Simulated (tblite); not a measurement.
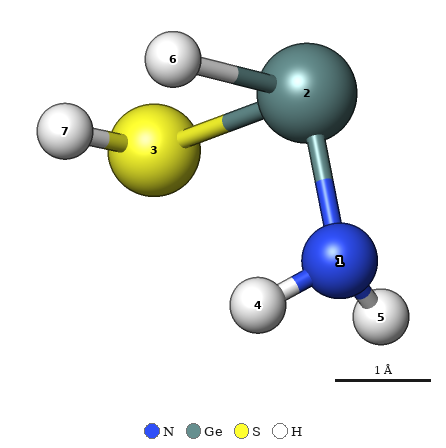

**Figure 1.** The structure as given in the input (ball-and-stick view, seen at a tilt; atoms are numbered from 1 in the order of the input). Sticks mark near contacts.

# GeNH4S: energy and gradient calculation

The run: energy and gradient calculation of GeNH4S, multiplicity 2. Method and program: GFN1-xTB, U-SCC (tblite 0.8.0).

The geometry comes from this level: GFN2-xTB.

## Input file (xtb_job.py)
```python
"""GFN1-xTB energy and gradient"""
import json
import numpy as np
from tblite.interface import Calculator
from tblite.interface import symbols_to_numbers

symbols = list(map(str, np.loadtxt("start.xyz", skiprows=2, usecols=0, dtype=str, ndmin=1)))
numbers = np.array(symbols_to_numbers(symbols))
positions = np.loadtxt("start.xyz", skiprows=2, usecols=(1, 2, 3), ndmin=2) / 0.5291772

calculator = Calculator("GFN1-xTB", numbers, positions, charge=0, uhf=1)
calculator.set("accuracy", 0.1)
calculator.add("spin-polarization", 1.0)
wfn = calculator.singlepoint()

print(f"E(total): {wfn.get('energy') * 2625.4996:.8f} kJ/mol")
eps = np.atleast_2d(wfn.get("orbital-energies")) * 27.211386
occ = np.atleast_2d(wfn.get("orbital-occupations"))
filled = occ.sum(axis=0) if eps.shape[0] == 1 else occ[0]
homo = np.nonzero(filled > 0.5)[0].max()
print("  MO   occupation   energy/eV")
for i in range(max(0, homo - 4), min(eps.shape[1], homo + 5)):
    print(f"{i + 1:4d} {filled[i]:10.4f} {eps[0, i]:12.4f}")
mu = wfn.get("dipole") * 2.541746
print(f"dipole: {np.linalg.norm(mu):.4f} D, components " + " ".join(f"{c:.4f}" for c in mu))
q = wfn.get("charges")
g = wfn.get("gradient")
print("atom     charge      dE/dx        dE/dy        dE/dz   (Eh/bohr)")
for i, s in enumerate(symbols):
    print(f"{s:<2}{i + 1:<3} {q[i]:9.4f} {g[i, 0]:12.7f} {g[i, 1]:12.7f} {g[i, 2]:12.7f}")
print(f"gradient norm {np.linalg.norm(g):.6f} Eh/bohr")
out = {k: np.asarray(wfn.get(k)).tolist() for k in ("energy", "gradient", "charges", "dipole", "orbital-energies", "orbital-occupations")}
out.update(symbols=symbols, positions=(positions * 0.529177210903).tolist())
json.dump(out, open("results.json", "w"))
```

## File start.xyz
```
7
start geometry
N     -1.401130     0.422600    -0.048950
Ge    -0.116130    -0.371570     1.162250
S      1.326060    -1.506120    -0.480010
H     -0.942680     0.974270    -0.764330
H     -1.913320    -0.302600    -0.544710
H      1.005370     1.187270     1.168370
H      2.041840    -0.403860    -0.492620
```

Launch command:
```bash
python xtb_job.py
```

## Output
```
------------------------------------------------------------
  cycle        total energy    energy error   density error
------------------------------------------------------------
      1     -10.38910452350  -1.0438146E+01   3.8501015E-01
      2     -10.17959733200   2.0950719E-01   3.1078152E-01
      3     -10.47543652107  -2.9583919E-01   2.2600503E-01
      4     -10.65194343633  -1.7650692E-01   8.5101658E-02
      5     -10.66744631041  -1.5502874E-02   4.7931365E-02
      6     -10.67410479214  -6.6584817E-03   1.7475861E-02
      7     -10.67434120123  -2.3640909E-04   5.4900000E-03
      8     -10.67433408366   7.1175733E-06   4.9799527E-03
      9     -10.67439549606  -6.1412403E-05   1.0808997E-03
     10     -10.67439670121  -1.2051528E-06   3.9647704E-04
     11     -10.67439639147   3.0974636E-07   4.0825027E-04
     12     -10.67439693900  -5.4753649E-07   1.2454326E-04
     13     -10.67439696980  -3.0793549E-08   2.5370610E-05
     14     -10.67439697027  -4.7824500E-10   8.2390871E-06
     15     -10.67439697025   1.9069191E-11   5.0638797E-06
     16     -10.67439697032  -6.8775208E-11   1.3583217E-06
------------------------------------------------------------

 total:                                   0.009 sec
E(total): -28025.62497583 kJ/mol
  MO   occupation   energy/eV
   6     1.0000     -12.5747
   7     1.0000     -11.6340
   8     1.0000     -11.3486
   9     1.0000     -10.6758
  10     1.0000     -10.3857
  11     0.0000      -6.2028
  12     0.0000      -5.3971
  13     0.0000      -4.0050
  14     0.0000      -3.5688
dipole: 1.0614 D, components -0.8784 -0.5560 -0.2141
atom     charge      dE/dx        dE/dy        dE/dz   (Eh/bohr)
N 1     -0.5192    0.0064343    0.0097647   -0.0050406
Ge2      0.3580   -0.0462909   -0.0344361    0.0468371
S 3     -0.2304    0.0235921   -0.0105522   -0.0258635
H 4      0.1933   -0.0055608    0.0035428   -0.0039932
H 5      0.1858   -0.0013822   -0.0032224   -0.0044196
H 6     -0.1208    0.0270433    0.0360577   -0.0085445
H 7      0.1333   -0.0038359   -0.0011544    0.0010244
gradient norm 0.096095 Eh/bohr
```

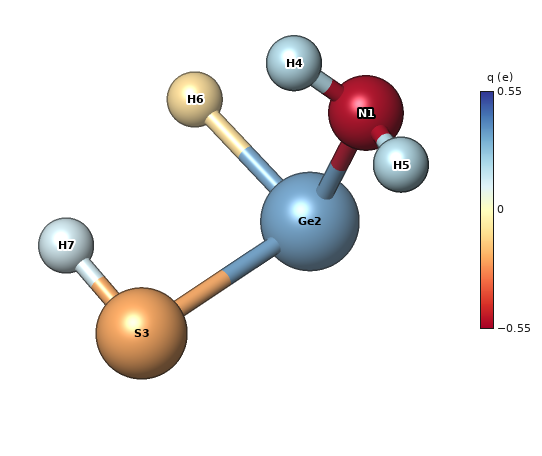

**Figure 2.** Mulliken charges, as the colour of each atom (ball-and-stick view, seen at a tilt; atoms are numbered from 1 in the order of the input). By element: N −0.52, Ge +0.36, S −0.23 and H −0.12 to +0.19 e.

## Results in brief

- outcome: converged
- total energy: −10.674397 hartree
- basis functions: 30
- largest force: 3.821 eV/Å
- dipole moment: 1.06 D
- hardware: 1 thread of Intel Xeon @ 2.70GHz, 189 GiB of memory available, shared host
- peak memory: 0.068 GiB

Time and hardware: the tblite run behind this (7 atoms in its input) needed 0.21 s on one thread of Intel Xeon at 2.7 GHz. The machine was shared with other jobs.
